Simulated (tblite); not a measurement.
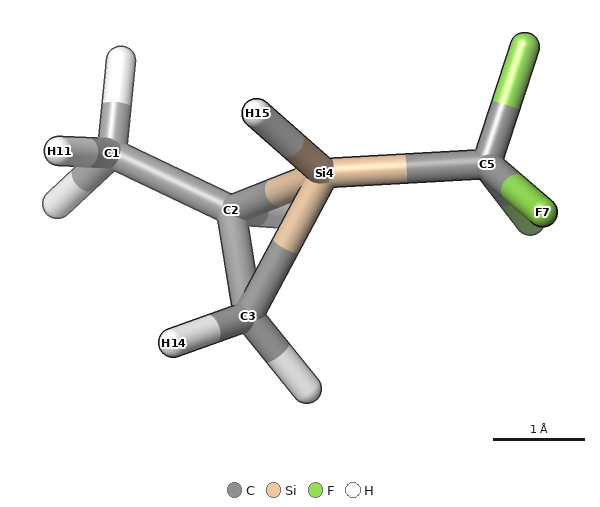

**Figure 1.** The structure as given in the input (stick view, seen at a tilt; atoms are numbered from 1 in the order of the input).

## Run report: C$_{4}$H$_{7}$F$_{3}$Si, geometry relaxation (part 1 of 4)

The run: geometry relaxation of C$_{4}$H$_{7}$F$_{3}$Si. Method and program: GFN2-xTB geometry optimisation, gas phase (tblite 0.8.0).

The input:
```
{"job": {"kind": "relax", "xc": "GFN2-xTB", "basis": "xTB"}, "charge": 0, "multiplicity": 1}
C     -1.999600     0.212000    -0.773200
C     -0.805900    -0.431900    -0.202100
C     -0.476900    -0.283000     1.264300
Si     0.719500     0.578800     0.100100
C      2.362900    -0.129600    -0.123300
F      2.350500    -1.486000    -0.118700
F      3.231700     0.270500     0.832400
F      2.912400     0.250100    -1.313900
H     -1.886700     0.346300    -1.852000
H     -2.889300    -0.422300    -0.606000
H     -2.226200     1.190900    -0.328300
H     -0.626200    -1.409200    -0.641900
H     -0.083700    -1.127500     1.804400
H     -1.073800     0.396500     1.860500
H      0.487000     2.052200     0.075700
```

The first line tells a small driver script what to run in tblite; the rest is the geometry in Å.

Run as:
```bash
OMP_NUM_THREADS=1 python <driver script> task.json out
```

Output:
```
step      E/eV     max force
  0    -761.58764    3.724
  1    -761.79611    0.851
  2    -761.83747    0.703
  3    -761.88514    0.811
  4    -761.91813    0.585
  5    -761.94482    0.407
  6    -761.95960    0.317
  7    -761.96966    0.399
  8    -761.97791    0.404
  9    -761.98728    0.318
 10    -761.99586    0.213
 11    -762.00233    0.202
 12    -762.00639    0.152
 13    -762.00900    0.134
 14    -762.01125    0.112
 15    -762.01390    0.134
 16    -762.01677    0.133
 17    -762.01918    0.129
 18    -762.02088    0.122
 19    -762.02219    0.094
 20    -762.02330    0.084
 21    -762.02406    0.056
 22    -762.02444    0.043
 23    -762.02468    0.045
 24    -762.02498    0.053
 25    -762.02543    0.065
 26    -762.02597    0.067
 27    -762.02645    0.056
 28    -762.02686    0.046
 29    -762.02729    0.064
 30    -762.02775    0.064
 31    -762.02814    0.046
 32    -762.02842    0.048
 33    -762.02869    0.050
 34    -762.02900    0.067
 35    -762.02928    0.054
 36    -762.02943    0.027
 37    -762.02949    0.025
 38    -762.02954    0.023
 39    -762.02960    0.025
 40    -762.02968    0.033
 41    -762.02976    0.026
 42    -762.02984    0.023
 43    -762.02991    0.029
 44    -762.03000    0.029
 45    -762.03009    0.031
 46    -762.03017    0.023
 47    -762.03024    0.019
 48    -762.03029    0.020
 49    -762.03032    0.021
 50    -762.03035    0.019
 51    -762.03039    0.014
 52    -762.03042    0.012
 53    -762.03044    0.010
```

Trajectory as extended XYZ (Å, eV, eV/Å), 53 of the 54 frames kept, from step=0 to step=53:
```
15
Properties=species:S:1:pos:R:3:forces:R:3 step=0 energy=-761.58764
C    -1.9996    0.2120   -0.7732   -1.5060   0.3270  -0.2720
C    -0.8059   -0.4319   -0.2021    0.3770  -0.7320  -0.4820
C    -0.4769   -0.2830    1.2643    0.5500   0.3710   0.5580
Si    0.7195    0.5788    0.1001   -2.5850   2.6200   0.5680
C     2.3629   -0.1296   -0.1233    2.5060  -0.9250  -0.6210
F     2.3505   -1.4860   -0.1187    0.2210   0.4380   0.0230
F     3.2317    0.2705    0.8324    0.0750  -0.2550  -0.2670
F     2.9124    0.2501   -1.3139    0.0770  -0.2660   0.4410
H    -1.8867    0.3463   -1.8520   -0.0750   0.0030   0.1610
H    -2.8893   -0.4223   -0.6060    0.2760   0.2350  -0.0970
H    -2.2262    1.1909   -0.3283    0.2580  -0.3150  -0.0870
H    -0.6262   -1.4092   -0.6419   -0.1610  -0.1700   0.2400
H    -0.0837   -1.1275    1.8044   -0.3740  -0.2510   0.0830
H    -1.0738    0.3965    1.8605   -0.1910  -0.3960  -0.1130
H     0.4870    2.0522    0.0757    0.5510  -0.6830  -0.1330
15
Properties=species:S:1:pos:R:3:forces:R:3 step=1 energy=-761.79611
C    -2.0212    0.2166   -0.7771   -0.2950  -0.1210  -0.0850
C    -0.8005   -0.4423   -0.2090   -0.3010   0.0500  -0.2630
C    -0.4691   -0.2777    1.2722    0.3360   0.1130   0.2520
Si    0.6826    0.6162    0.1082   -0.0940   0.8290   0.1660
C     2.3987   -0.1428   -0.1322   -0.4900   0.3460  -0.0510
F     2.3536   -1.4797   -0.1184    0.3260  -0.2050  -0.0080
F     3.2328    0.2669    0.8286    0.5650  -0.1430   0.1080
F     2.9135    0.2463   -1.3076    0.5030  -0.1390  -0.2070
H    -1.8878    0.3464   -1.8497   -0.1470   0.0380   0.0260
H    -2.8854   -0.4190   -0.6074   -0.1830  -0.0050  -0.0400
H    -2.2225    1.1864   -0.3295    0.1200  -0.0380   0.0340
H    -0.6285   -1.4117   -0.6385   -0.0750  -0.4440   0.0820
H    -0.0890   -1.1311    1.8056   -0.2790  -0.2080   0.1130
H    -1.0766    0.3909    1.8589   -0.3500  -0.3120   0.0250
H     0.4949    2.0425    0.0738    0.3630   0.2400  -0.1510
15
Properties=species:S:1:pos:R:3:forces:R:3 step=2 energy=-761.83747
C    -2.0285    0.2154   -0.7789   -0.0860  -0.0860  -0.0330
C    -0.8045   -0.4429   -0.2140   -0.0310   0.1010  -0.0150
C    -0.4628   -0.2752    1.2772    0.1960   0.1000  -0.0390
Si    0.6763    0.6339    0.1119   -0.0320   0.1390   0.1160
C     2.3957   -0.1391   -0.1342   -0.2460   0.2240   0.0220
F     2.3591   -1.4821   -0.1185    0.2330   0.0400  -0.0100
F     3.2417    0.2642    0.8298    0.3380  -0.1690  -0.0600
F     2.9215    0.2437   -1.3100    0.3750  -0.1420  -0.0790
H    -1.8902    0.3470   -1.8490   -0.1710   0.0390  -0.0320
H    -2.8878   -0.4186   -0.6082   -0.3060  -0.0700  -0.0250
H    -2.2202    1.1852   -0.3292    0.0730  -0.0210   0.0390
H    -0.6299   -1.4189   -0.6367   -0.0770  -0.2920   0.1070
H    -0.0940   -1.1348    1.8075   -0.2270  -0.1890   0.1080
H    -1.0824    0.3853    1.8591   -0.3470  -0.2880   0.0590
H     0.5015    2.0450    0.0712    0.3070   0.6120  -0.1580
15
Properties=species:S:1:pos:R:3:forces:R:3 step=3 energy=-761.88514
C    -2.0395    0.2126   -0.7818    0.1240  -0.0920   0.0830
C    -0.8075   -0.4418   -0.2190    0.1410  -0.0500   0.0750
C    -0.4513   -0.2697    1.2808   -0.1470  -0.0670  -0.0270
Si    0.6655    0.6563    0.1191    0.2310  -0.2760  -0.0520
C     2.3915   -0.1317   -0.1362    0.1830   0.0340   0.0450
F     2.3705   -1.4817   -0.1188    0.0540   0.2830  -0.0080
F     3.2584    0.2567    0.8283    0.0340  -0.1350  -0.2150
F     2.9386    0.2369   -1.3131    0.1380  -0.1080   0.1050
H    -1.8972    0.3486   -1.8491   -0.1900   0.0250  -0.0850
H    -2.8980   -0.4199   -0.6098   -0.3170  -0.0700  -0.0180
H    -2.2158    1.1831   -0.3279   -0.0030  -0.0170   0.0340
H    -0.6336   -1.4332   -0.6318   -0.0880   0.0460   0.1790
H    -0.1052   -1.1436    1.8123   -0.1770  -0.0320   0.0090
H    -1.0973    0.3718    1.8608   -0.2520  -0.2900   0.0300
H     0.5166    2.0637    0.0644    0.2680   0.7500  -0.1540
15
Properties=species:S:1:pos:R:3:forces:R:3 step=4 energy=-761.91813
C    -2.0469    0.2084   -0.7825    0.1650  -0.0950   0.1030
C    -0.8082   -0.4431   -0.2230    0.2420  -0.0160   0.2100
C    -0.4452   -0.2670    1.2852   -0.3240  -0.1280  -0.1520
Si    0.6611    0.6725    0.1238    0.2330  -0.3240  -0.1100
C     2.3923   -0.1254   -0.1376    0.3870  -0.0660   0.0340
F     2.3805   -1.4766   -0.1191   -0.0920   0.2830  -0.0040
F     3.2726    0.2484    0.8234   -0.0790  -0.0390  -0.1920
F     2.9547    0.2296   -1.3137    0.0030  -0.0330   0.1290
H    -1.9063    0.3503   -1.8506   -0.1920  -0.0040  -0.0470
H    -2.9113   -0.4219   -0.6114   -0.1980  -0.0070  -0.0150
H    -2.2122    1.1809   -0.3264   -0.0490  -0.0510   0.0260
H    -0.6383   -1.4433   -0.6243   -0.0660   0.1770   0.1700
H    -0.1177   -1.1508    1.8159   -0.1050   0.0390  -0.0390
H    -1.1137    0.3553    1.8623   -0.1910  -0.2410   0.0200
H     0.5341    2.0906    0.0560    0.2660   0.5040  -0.1340
15
Properties=species:S:1:pos:R:3:forces:R:3 step=5 energy=-761.94482
C    -2.0517    0.2025   -0.7815    0.1360  -0.0560   0.0900
C    -0.8054   -0.4438   -0.2231    0.1690   0.0130   0.1760
C    -0.4454   -0.2669    1.2867   -0.3490  -0.1160  -0.1750
Si    0.6609    0.6851    0.1262    0.1850  -0.1870  -0.0920
C     2.3989   -0.1200   -0.1385    0.3440  -0.0690   0.0140
F     2.3881   -1.4684   -0.1195   -0.1940   0.1240   0.0020
F     3.2856    0.2406    0.8168   -0.0510   0.0810  -0.0560
F     2.9703    0.2227   -1.3128   -0.0470   0.0610   0.0460
H    -1.9183    0.3516   -1.8522   -0.1650  -0.0450   0.0300
H    -2.9262   -0.4231   -0.6133   -0.0220   0.0560  -0.0010
H    -2.2098    1.1776   -0.3245   -0.0760  -0.0970   0.0150
H    -0.6437   -1.4504   -0.6145   -0.0180   0.2250   0.1360
H    -0.1312   -1.1568    1.8186   -0.0350   0.0850  -0.0840
H    -1.1325    0.3357    1.8640   -0.1420  -0.1700  -0.0030
H     0.5558    2.1216    0.0458    0.2640   0.0960  -0.0990
15
Properties=species:S:1:pos:R:3:forces:R:3 step=6 energy=-761.95960
C    -2.0519    0.1982   -0.7795    0.0540  -0.0190   0.0450
C    -0.8018   -0.4438   -0.2205    0.0410   0.0620   0.0590
C    -0.4515   -0.2688    1.2847   -0.2140  -0.0400  -0.1290
Si    0.6648    0.6895    0.1260    0.0910  -0.0640  -0.0140
C     2.4070   -0.1176   -0.1387    0.1610  -0.0140  -0.0040
F     2.3887   -1.4627   -0.1197   -0.1980  -0.0200   0.0080
F     3.2927    0.2381    0.8129    0.0410   0.1350   0.0580
F     2.9784    0.2202   -1.3123   -0.0220   0.1020  -0.0370
H    -1.9279    0.3514   -1.8523   -0.1190  -0.0680   0.0760
H    -2.9343   -0.4226   -0.6143    0.0960   0.0710   0.0230
H    -2.2098    1.1739   -0.3231   -0.0740  -0.0960   0.0230
H    -0.6468   -1.4504   -0.6068    0.0280   0.1520   0.0810
H    -0.1392   -1.1586    1.8184    0.0000   0.0750  -0.1000
H    -1.1455    0.3218    1.8649   -0.1380  -0.1030  -0.0140
H     0.5726    2.1393    0.0384    0.2550  -0.1730  -0.0740
15
Properties=species:S:1:pos:R:3:forces:R:3 step=7 energy=-761.96966
C    -2.0505    0.1950   -0.7772   -0.0280   0.0240   0.0020
C    -0.7988   -0.4423   -0.2178   -0.0650   0.0840  -0.0800
C    -0.4598   -0.2709    1.2808   -0.0520   0.0460  -0.0180
Si    0.6699    0.6899    0.1255    0.0050   0.0270   0.0610
C     2.4147   -0.1160   -0.1388   -0.0120   0.0390  -0.0070
F     2.3849   -1.4596   -0.1197   -0.1460  -0.0780   0.0120
F     3.2980    0.2394    0.8116    0.1010   0.1250   0.0970
F     2.9831    0.2208   -1.3127    0.0110   0.0970  -0.0660
H    -1.9364    0.3499   -1.8509   -0.0680  -0.0710   0.0730
H    -2.9376   -0.4210   -0.6144    0.1380   0.0370   0.0540
H    -2.2115    1.1698   -0.3217   -0.0630  -0.0570   0.0390
H    -0.6481   -1.4473   -0.6003    0.0640   0.0460   0.0200
H    -0.1442   -1.1580    1.8162    0.0160   0.0440  -0.1020
H    -1.1566    0.3110    1.8651   -0.1410  -0.0490  -0.0260
H     0.5885    2.1472    0.0323    0.2390  -0.3140  -0.0580
15
Properties=species:S:1:pos:R:3:forces:R:3 step=8 energy=-761.97791
C    -2.0495    0.1931   -0.7752   -0.0840   0.0560  -0.0290
C    -0.7973   -0.4395   -0.2170   -0.0990   0.0770  -0.1560
C    -0.4677   -0.2717    1.2772    0.0680   0.1100   0.0730
Si    0.6743    0.6892    0.1261   -0.0550   0.0530   0.1100
C     2.4210   -0.1143   -0.1388   -0.1150   0.0700   0.0060
F     2.3789   -1.4579   -0.1194   -0.0700  -0.0570   0.0140
F     3.3034    0.2428    0.8121    0.1010   0.0740   0.0650
F     2.9865    0.2232   -1.3139    0.0230   0.0650  -0.0410
H    -1.9443    0.3473   -1.8486   -0.0240  -0.0550   0.0290
H    -2.9377   -0.4192   -0.6132    0.1190  -0.0250   0.0870
H    -2.2142    1.1656   -0.3198   -0.0500   0.0050   0.0560
H    -0.6478   -1.4435   -0.5948    0.0830  -0.0390  -0.0370
H    -0.1476   -1.1566    1.8123    0.0240   0.0090  -0.0940
H    -1.1681    0.3017    1.8648   -0.1360  -0.0050  -0.0330
H     0.6055    2.1479    0.0263    0.2170  -0.3380  -0.0470
15
Properties=species:S:1:pos:R:3:forces:R:3 step=9 energy=-761.98728
C    -2.0498    0.1922   -0.7734   -0.1090   0.0750  -0.0450
C    -0.7967   -0.4349   -0.2187   -0.0730   0.0390  -0.1600
C    -0.4757   -0.2703    1.2743    0.1330   0.1390   0.1270
Si    0.6781    0.6884    0.1290   -0.0840   0.0200   0.1280
C     2.4271   -0.1114   -0.1385   -0.1670   0.0800   0.0280
F     2.3706   -1.4561   -0.1188    0.0240   0.0140   0.0160
F     3.3110    0.2478    0.8130    0.0530  -0.0050  -0.0100
F     2.9906    0.2271   -1.3155    0.0100   0.0160   0.0220
H    -1.9541    0.3432   -1.8457    0.0110  -0.0180  -0.0460
H    -2.9359   -0.4181   -0.6100    0.0550  -0.1070   0.1210
H    -2.2184    1.1611   -0.3163   -0.0390   0.0820   0.0650
H    -0.6458   -1.4397   -0.5892    0.0860  -0.0900  -0.0930
H    -0.1511   -1.1548    1.8058    0.0300  -0.0240  -0.0750
H    -1.1841    0.2908    1.8638   -0.1130   0.0370  -0.0380
H     0.6296    2.1428    0.0183    0.1810  -0.2580  -0.0400
15
Properties=species:S:1:pos:R:3:forces:R:3 step=10 energy=-761.99586
C    -2.0521    0.1928   -0.7724   -0.0880   0.0630  -0.0360
C    -0.7968   -0.4300   -0.2229   -0.0130  -0.0130  -0.0840
C    -0.4814   -0.2664    1.2735    0.1050   0.1030   0.1130
Si    0.6800    0.6874    0.1342   -0.0650  -0.0450   0.1020
C     2.4308   -0.1075   -0.1377   -0.1500   0.0620   0.0450
F     2.3630   -1.4535   -0.1178    0.0960   0.0820   0.0180
F     3.3189    0.2524    0.8133   -0.0150  -0.0700  -0.0760
F     2.9944    0.2310   -1.3161   -0.0260  -0.0230   0.0830
H    -1.9634    0.3391   -1.8441    0.0210   0.0240  -0.1030
H    -2.9333   -0.4192   -0.6045   -0.0100  -0.1620   0.1380
H    -2.2232    1.1583   -0.3118   -0.0300   0.1270   0.0510
H    -0.6424   -1.4374   -0.5856    0.0680  -0.0770  -0.1240
H    -0.1538   -1.1536    1.7981    0.0320  -0.0350  -0.0480
H    -1.2017    0.2810    1.8620   -0.0660   0.0610  -0.0400
H     0.6566    2.1335    0.0097    0.1410  -0.0970  -0.0390
15
Properties=species:S:1:pos:R:3:forces:R:3 step=11 energy=-762.00233
C    -2.0558    0.1944   -0.7723   -0.0430   0.0250  -0.0100
C    -0.7970   -0.4265   -0.2275    0.0260  -0.0450   0.0080
C    -0.4841   -0.2616    1.2747    0.0160   0.0180   0.0570
Si    0.6800    0.6862    0.1403   -0.0190  -0.0770   0.0460
C     2.4313   -0.1033   -0.1362   -0.0840   0.0220   0.0480
F     2.3588   -1.4499   -0.1167    0.1220   0.0960   0.0210
F     3.3249    0.2548    0.8122   -0.0620  -0.0910  -0.0870
F     2.9968    0.2338   -1.3150   -0.0680  -0.0310   0.1010
H    -1.9705    0.3363   -1.8446    0.0050   0.0520  -0.0980
H    -2.9313   -0.4231   -0.5975   -0.0300  -0.1550   0.1260
H    -2.2277    1.1585   -0.3073   -0.0220   0.1100   0.0120
H    -0.6384   -1.4368   -0.5851    0.0380  -0.0210  -0.1260
H    -0.1554   -1.1532    1.7911    0.0270  -0.0240  -0.0170
H    -1.2169    0.2743    1.8599   -0.0130   0.0650  -0.0400
H     0.6808    2.1242    0.0021    0.1080   0.0550  -0.0390
15
Properties=species:S:1:pos:R:3:forces:R:3 step=12 energy=-762.00639
C    -2.0591    0.1958   -0.7725   -0.0060  -0.0140   0.0120
C    -0.7969   -0.4251   -0.2303    0.0270  -0.0410   0.0550
C    -0.4855   -0.2583    1.2766   -0.0560  -0.0550  -0.0070
Si    0.6794    0.6846    0.1450    0.0100  -0.0450  -0.0050
C     2.4298   -0.1002   -0.1345   -0.0200  -0.0170   0.0390
F     2.3585   -1.4463   -0.1156    0.1070   0.0490   0.0220
F     3.3277    0.2547    0.8102   -0.0660  -0.0670  -0.0430
F     2.9971    0.2350   -1.3126   -0.0920  -0.0110   0.0690
H    -1.9749    0.3355   -1.8466   -0.0210   0.0540  -0.0410
H    -2.9303   -0.4284   -0.5907   -0.0060  -0.1020   0.0950
H    -2.2308    1.1605   -0.3044   -0.0150   0.0500  -0.0310
H    -0.6351   -1.4369   -0.5873    0.0110   0.0320  -0.1090
H    -0.1558   -1.1534    1.7865    0.0180  -0.0110   0.0130
H    -1.2266    0.2714    1.8577    0.0220   0.0590  -0.0330
H     0.6982    2.1190   -0.0034    0.0870   0.1190  -0.0360
15
Properties=species:S:1:pos:R:3:forces:R:3 step=13 energy=-762.00900
C    -2.0614    0.1965   -0.7725    0.0140  -0.0360   0.0240
C    -0.7968   -0.4250   -0.2313    0.0080  -0.0170   0.0490
C    -0.4869   -0.2573    1.2779   -0.0760  -0.0830  -0.0510
Si    0.6791    0.6833    0.1478    0.0090   0.0160  -0.0280
C     2.4278   -0.0987   -0.1327    0.0150  -0.0430   0.0270
F     2.3607   -1.4437   -0.1145    0.0760  -0.0220   0.0210
F     3.3281    0.2533    0.8085   -0.0390  -0.0250   0.0220
F     2.9953    0.2356   -1.3101   -0.0940   0.0170   0.0160
H    -1.9776    0.3361   -1.8485   -0.0420   0.0390   0.0250
H    -2.9294   -0.4335   -0.5847    0.0290  -0.0410   0.0600
H    -2.2329    1.1628   -0.3033   -0.0100  -0.0130  -0.0580
H    -0.6328   -1.4365   -0.5911   -0.0040   0.0600  -0.0880
H    -0.1556   -1.1537    1.7840    0.0060  -0.0060   0.0350
H    -1.2315    0.2713    1.8557    0.0370   0.0450  -0.0250
H     0.7098    2.1175   -0.0071    0.0720   0.1090  -0.0290
15
Properties=species:S:1:pos:R:3:forces:R:3 step=14 energy=-762.01125
C    -2.0629    0.1964   -0.7721    0.0180  -0.0430   0.0270
C    -0.7967   -0.4253   -0.2313   -0.0100   0.0120   0.0070
C    -0.4893   -0.2581    1.2781   -0.0530  -0.0740  -0.0660
Si    0.6789    0.6826    0.1494   -0.0080   0.0730  -0.0300
C     2.4260   -0.0983   -0.1307    0.0240  -0.0580   0.0170
F     2.3641   -1.4423   -0.1132    0.0440  -0.0870   0.0180
F     3.3275    0.2517    0.8078   -0.0040   0.0160   0.0770
F     2.9917    0.2364   -1.3078   -0.0820   0.0400  -0.0310
H    -1.9803    0.3375   -1.8495   -0.0550   0.0130   0.0760
H    -2.9280   -0.4385   -0.5787    0.0530   0.0100   0.0280
H    -2.2347    1.1645   -0.3038   -0.0070  -0.0590  -0.0660
H    -0.6311   -1.4352   -0.5963   -0.0120   0.0670  -0.0670
H    -0.1551   -1.1542    1.7829   -0.0090  -0.0020   0.0490
H    -1.2343    0.2726    1.8536    0.0420   0.0260  -0.0190
H     0.7198    2.1181   -0.0104    0.0580   0.0660  -0.0190
15
Properties=species:S:1:pos:R:3:forces:R:3 step=15 energy=-762.01390
C    -2.0642    0.1955   -0.7710    0.0110  -0.0370   0.0230
C    -0.7968   -0.4253   -0.2314   -0.0160   0.0430  -0.0540
C    -0.4930   -0.2604    1.2770    0.0010  -0.0350  -0.0540
Si    0.6786    0.6828    0.1508   -0.0260   0.1130  -0.0180
C     2.4243   -0.0991   -0.1279    0.0190  -0.0640   0.0110
F     2.3690   -1.4423   -0.1113    0.0160  -0.1330   0.0110
F     3.3266    0.2502    0.8084    0.0250   0.0510   0.1100
F     2.9858    0.2383   -1.3056   -0.0620   0.0530  -0.0610
H    -1.9846    0.3392   -1.8492   -0.0620  -0.0220   0.1030
H    -2.9254   -0.4443   -0.5710    0.0590   0.0490  -0.0040
H    -2.2371    1.1654   -0.3055   -0.0060  -0.0850  -0.0500
H    -0.6291   -1.4322   -0.6038   -0.0130   0.0580  -0.0460
H    -0.1546   -1.1547    1.7826   -0.0300   0.0040   0.0530
H    -1.2367    0.2747    1.8507    0.0430  -0.0030  -0.0180
H     0.7329    2.1201   -0.0147    0.0400   0.0070  -0.0060
15
Properties=species:S:1:pos:R:3:forces:R:3 step=16 energy=-762.01677
C    -2.0656    0.1938   -0.7693   -0.0030  -0.0200   0.0140
C    -0.7967   -0.4245   -0.2325    0.0000   0.0660  -0.1040
C    -0.4974   -0.2635    1.2747    0.0680   0.0190  -0.0240
Si    0.6779    0.6846    0.1522   -0.0270   0.1140   0.0010
C     2.4229   -0.1011   -0.1243    0.0030  -0.0580   0.0120
F     2.3747   -1.4443   -0.1088    0.0000  -0.1330   0.0010
F     3.3260    0.2494    0.8108    0.0310   0.0640   0.1000
F     2.9778    0.2414   -1.3039   -0.0390   0.0450  -0.0530
H    -1.9911    0.3407   -1.8471   -0.0610  -0.0580   0.0870
H    -2.9214   -0.4503   -0.5620    0.0360   0.0630  -0.0270
H    -2.2402    1.1649   -0.3082   -0.0080  -0.0770  -0.0100
H    -0.6271   -1.4274   -0.6132   -0.0070   0.0370  -0.0290
H    -0.1548   -1.1552    1.7829   -0.0510   0.0120   0.0460
H    -1.2391    0.2766    1.8469    0.0410  -0.0330  -0.0210
H     0.7496    2.1228   -0.0201    0.0180  -0.0420   0.0070
```

Time and hardware: the GFN2-xTB geometry optimisation behind this (15 atoms in its input) took 1.2 s of wall time on one thread of Intel Xeon at 2.5 GHz, with a peak memory of 0.18 GiB. The host was shared with other jobs.
